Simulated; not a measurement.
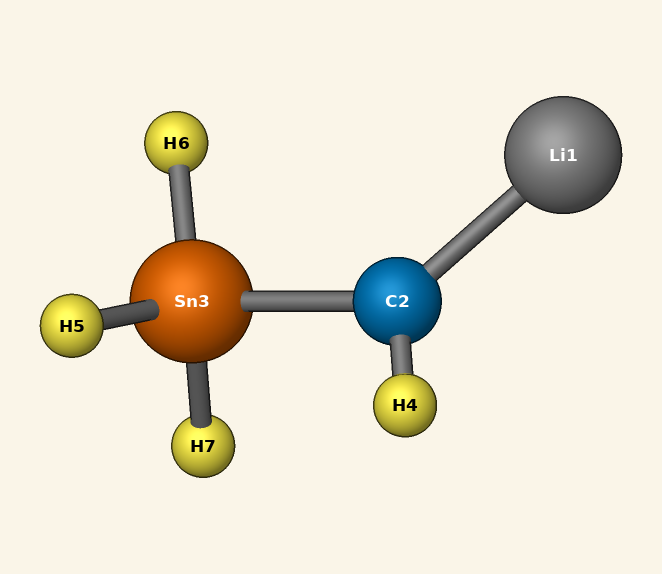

The questions are on Mulliken charges. Charge +1, singlet. Computed geometry: PBE0-D4/def2-TZVP optimisation. No frequency run is at hand to confirm it as a minimum. Method: RKS PBE0-D4/def2-TZVP, core potentials on Sn.

Give the Mulliken charges atom by atom.

```tsv
atom	value (e)
Li1	0.92
C2	−0.60
Sn3	0.40
H4	0.21
H5	0.04
H6	0.01
H7	0.04
```

Mulliken values depend strongly on the basis set and can even reverse the polarity of a bond.

The PBE0-D4/def2-TZVP relaxation behind this (7 atoms in its input) took 17 s on 2 threads of Arm Neoverse V1. The host was shared with other jobs. The program was a development build.
